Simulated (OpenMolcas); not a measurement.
# doublet C2H6OS+ at 3 levels

Aim: a comparison of 3 runs (ROMP2/cc-pVDZ, ROMP2/aug-cc-pVDZ, ROMP2/cc-pVTZ) of doublet C2H6OS+. 

The results are computed with OpenMolcas 26.06.

### 1 The molecule

C2H6OS+: 10 atoms, total charge +1, spin state doublet. SMILES of the parent species: `CS(C)=O`. The coordinates come from a GFN2-xTB relaxation. That shape belongs to the parent species and isn't relaxed for this state.

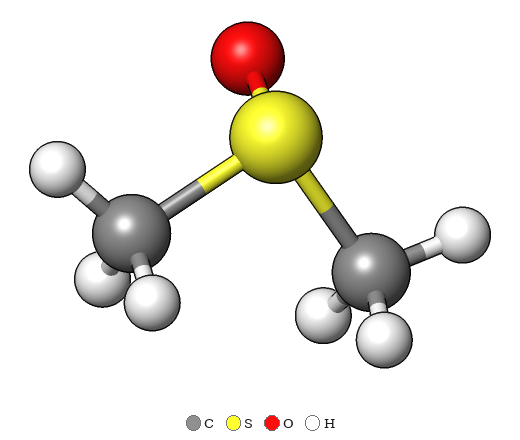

Viewed from a chosen angle; carbon grey, sulfur yellow, oxygen red, hydrogen white.

### 2 A single-point energy at ROMP2/cc-pVDZ (run 1)

job.input

```
* C2H6OS ROMP2
>>> EXPORT MOLCAS_PRINT=2

&GATEWAY
  BasLib=$CurrDir
  Coord
  10
  angstrom
  C       -0.552660       1.037760      -0.719450
  S        0.389890      -0.549900      -0.854150
  C        0.689940      -0.700900       0.965890
  O       -0.597940      -1.575210      -1.183640
  H       -0.896530       1.299410      -1.714730
  H       -1.404890       0.899740      -0.063760
  H        0.112120       1.805710      -0.341660
  H       -0.257010      -0.695060       1.492080
  H        1.318930       0.122760       1.282920
  H        1.198160      -1.644290       1.136500
  Basis=cc-pVDZ
  Group=NoSym

&SEWARD

&SCF
  UHF
  Charge=1
  Spin=2
  PrOrbitals=0

&RASSCF
  FileOrb=$Project.UnaOrb
  Spin=2
  Nactel=1 0 0
  Inactive=20
  Ras2=1
  OutOrbitals=Canonical
  OrbListing=Nothing

&CASPT2
  IPEA=0.0
  Frozen=8
```

The basis set cc-pVDZ is read from a file made from the Basis Set Exchange's data (not shown).

Run with:

```bash
$ export MOLCAS_MEM=1860
$ pymolcas job.input > job.log
```

Output:

```text
--- Start Module: gateway ---
[...]
--- Stop Module: gateway /rc=_RC_ALL_IS_WELL_ ---
[...]
      Basis functions           90
[...]
       Convergence after  27 Iterations
[...]
::    Total SCF energy                               -551.2760907626
[...]
      Total spin, S                                     0.5107039322
[...]
--- Start Module: rasscf ---
[...]
      Number of active orbitals                  1
[...]
      Spin quantum number                      0.5
[...]
      Active orbitals                            1
[...]
      Number of CSFs                             1
[...]
      Number of root(s) required                 1
[...]
      Convergence after 13 iterations
[...]
      printout of CI-coefficients larger than  0.05 for root  1
      energy=    -551.268563
      conf/sym  1     Coeff  Weight
             1  u   1.00000 1.00000
      Natural orbitals and occupation numbers for root  1
      sym 1:   1.000000
      ************************************************************************************************************************
      *                                                    Final results                                                     *
[...]
::    RASSCF root number  1 Total energy:   -551.26856257
[...]
      Total electronic charge=   41.000000
      Total            charge=    1.000000
[...]
      Dipole Moment (debye):
      Origin of the operator (angstrom)=    0.0592   -0.4734   -0.5317
                   X=  7.8041E-01               Y=  2.3754E+00               Z=  1.8734E+00           Total=  3.1243E+00
      Center of Charge (angstrom)
[...]
--- Stop Module: rasscf /rc=_RC_ALL_IS_WELL_ ---
[...]
--- Start Module: caspt2 ---
[...]
 ###    WARNING: User changed nr of frozen orbitals.                         ###
 ###############################################################################
[...]
      E2 (Variational):          -0.5827804062
      Total energy:            -551.8513429777
[...]
      Reference weight:           0.83018
[...]
::    CASPT2 Root  1     Total energy:   -551.85134298
[...]
--- Stop Module: caspt2 /rc=_RC_ALL_IS_WELL_ ---
[...]
```

Wall time 17 s (1 thread of Arm Neoverse V2, shared host); peak memory 0.49 GiB.

### 3 The energy at ROMP2/aug-cc-pVDZ (run 2)

job.input

```
&GATEWAY
BASLIB
$CurrDir
COORD
10
angstrom
C       -0.552660       1.037760      -0.719450
S        0.389890      -0.549900      -0.854150
C        0.689940      -0.700900       0.965890
O       -0.597940      -1.575210      -1.183640
H       -0.896530       1.299410      -1.714730
H       -1.404890       0.899740      -0.063760
H        0.112120       1.805710      -0.341660
H       -0.257010      -0.695060       1.492080
H        1.318930       0.122760       1.282920
H        1.198160      -1.644290       1.136500
BASIS
aug-cc-pVDZ
GROUP
NoSym
&SEWARD
&SCF
UHF
CHARGE
1
SPIN
2
PRORBITALS
0
&RASSCF
FILEORB
$Project.UnaOrb
SPIN
2
NACTEL
1 0 0
INACTIVE
20
RAS2
1
OUTORBITALS
Canonical
ORBLISTING
Nothing
&CASPT2
IPEA
0.0
FROZEN
8
```

The basis set aug-cc-pVDZ is read from a file made from the Basis Set Exchange's data (not shown).

Run with:

```bash
$ export MOLCAS_MEM=1860
$ pymolcas job.input > job.log
```

Output:

```text
--- Start Module: gateway ---
[...]
--- Stop Module: gateway /rc=_RC_ALL_IS_WELL_ ---
[...]
      Basis functions          150
[...]
       Convergence after  22 Iterations
[...]
::    Total SCF energy                               -551.2943011679
[...]
      Total spin, S                                     0.5126156704
[...]
--- Start Module: rasscf ---
[...]
      Number of active orbitals                  1
[...]
      Spin quantum number                      0.5
[...]
      Active orbitals                            1
[...]
      Number of CSFs                             1
[...]
      Number of root(s) required                 1
[...]
      Convergence after 15 iterations
[...]
      printout of CI-coefficients larger than  0.05 for root  1
      energy=    -551.286109
      conf/sym  1     Coeff  Weight
             1  u   1.00000 1.00000
      Natural orbitals and occupation numbers for root  1
      sym 1:   1.000000
      ************************************************************************************************************************
      *                                                    Final results                                                     *
[...]
::    RASSCF root number  1 Total energy:   -551.28610936
[...]
      Total electronic charge=   41.000000
      Total            charge=    1.000000
[...]
      Dipole Moment (debye):
      Origin of the operator (angstrom)=    0.0592   -0.4734   -0.5317
                   X=  7.0167E-01               Y=  2.3315E+00               Z=  1.8863E+00           Total=  3.0800E+00
      Center of Charge (angstrom)
[...]
--- Stop Module: rasscf /rc=_RC_ALL_IS_WELL_ ---
[...]
--- Start Module: caspt2 ---
[...]
 ###    WARNING: User changed nr of frozen orbitals.                         ###
 ###############################################################################
[...]
      E2 (Variational):          -0.6125981323
      Total energy:            -551.8987074905
[...]
      Reference weight:           0.82075
[...]
::    CASPT2 Root  1     Total energy:   -551.89870749
[...]
--- Stop Module: caspt2 /rc=_RC_ALL_IS_WELL_ ---
[...]
```

Wall time 100 s (1 thread of Arm Neoverse V2, shared host); peak memory 0.98 GiB.

### 4 The energy at ROMP2/cc-pVTZ (RICD fitting) (run 3)

job.inp

```
&GATEWAY
 BasLib = $CurrDir
 Coord
 10
 angstrom
 C       -0.552660       1.037760      -0.719450
 S        0.389890      -0.549900      -0.854150
 C        0.689940      -0.700900       0.965890
 O       -0.597940      -1.575210      -1.183640
 H       -0.896530       1.299410      -1.714730
 H       -1.404890       0.899740      -0.063760
 H        0.112120       1.805710      -0.341660
 H       -0.257010      -0.695060       1.492080
 H        1.318930       0.122760       1.282920
 H        1.198160      -1.644290       1.136500
 Basis = cc-pVTZ
 Group = NoSym
 RICD

&SEWARD

&SCF
 UHF
 Charge = 1
 Spin = 2
 PrOrbitals = 0

&RASSCF
 FileOrb = $Project.UnaOrb
 Spin = 2
 Nactel = 1 0 0
 Inactive = 20
 Ras2 = 1
 OutOrbitals = Canonical
 OrbListing = Nothing

&CASPT2
 IPEA = 0.0
 Frozen = 8
```

The basis set cc-pVTZ is read from a file made from the Basis Set Exchange's data (not shown).

Run with:

```bash
$ export MOLCAS_MEM=1860
$ pymolcas job.inp > job.log
```

Output:

```text
--- Start Module: gateway ---
[...]
--- Stop Module: gateway /rc=_RC_ALL_IS_WELL_ ---
[...]
      Basis functions          208
[...]
       Convergence after  23 Iterations
[...]
::    Total SCF energy                               -551.3639073305
[...]
      Total spin, S                                     0.5137237288
[...]
--- Start Module: rasscf ---
[...]
      Number of active orbitals                  1
[...]
      Spin quantum number                      0.5
[...]
      Active orbitals                            1
[...]
      Number of CSFs                             1
[...]
      Number of root(s) required                 1
[...]
      Convergence after 15 iterations
[...]
      printout of CI-coefficients larger than  0.05 for root  1
      energy=    -551.355038
      conf/sym  1     Coeff  Weight
             1  u   1.00000 1.00000
      Natural orbitals and occupation numbers for root  1
      sym 1:   1.000000
      ************************************************************************************************************************
      *                                                    Final results                                                     *
[...]
::    RASSCF root number  1 Total energy:   -551.35503833
[...]
      Total electronic charge=   41.000000
      Total            charge=    1.000000
[...]
      Dipole Moment (debye):
      Origin of the operator (angstrom)=    0.0592   -0.4734   -0.5317
                   X=  7.0743E-01               Y=  2.2927E+00               Z=  1.8422E+00           Total=  3.0251E+00
      Center of Charge (angstrom)
[...]
--- Stop Module: rasscf /rc=_RC_ALL_IS_WELL_ ---
[...]
--- Start Module: caspt2 ---
[...]
 ###    WARNING: User changed nr of frozen orbitals.                         ###
 ###############################################################################
[...]
      E2 (Variational):          -0.7358348909
      Total energy:            -552.0908732186
[...]
      Reference weight:           0.80991
[...]
::    CASPT2 Root  1     Total energy:   -552.09087322
[...]
--- Stop Module: caspt2 /rc=_RC_ALL_IS_WELL_ ---
[...]
```

It took 2.2 min on 1 thread of Arm Neoverse V2, shared host; peak memory 0.58 GiB.

### 5 Overview of the runs

```
run                         level  integral approximation  energy (Eh)  wall time
  1                 ROMP2/cc-pVDZ                    none  -551.851343       17 s
  2             ROMP2/aug-cc-pVDZ                    none  -551.898707      100 s
  3  ROMP2/cc-pVTZ (RICD fitting)                    RICD  -552.090873    2.2 min
```

### 6 Results

```
           quantity          value
run 3: total energy  -552.09087 Eh
```

In words: Over the runs the total energy spans 6.518 eV. All runs together took 4.2 min, the longest 2.2 min.
